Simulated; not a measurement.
# I on the Ni(111) surface

I atoms on one face of a Ni(111) slab of four planes, one for every four atoms of the outermost plane. The atoms were relaxed with PBE. Deeper planes are drawn paler.

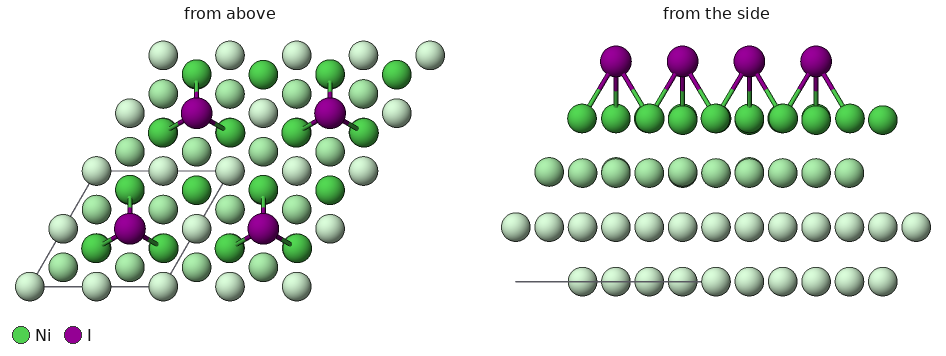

Each I sits in a hollow between three atoms, 2.14 Å above the outermost plane of Ni, with I–Ni distances of 2.58 Å. No atom of the second plane lies below it, which makes it the fcc hollow. Whether another site would be lower in energy isn't told by this run.

Run time: 5.9 min on 4 threads of Arm Neoverse V1, shared host (relaxation of atoms and DOS, PBE, spin-polarised, Ni16I, 17 atoms, k-mesh 6×6×1, cutoff 420 eV).
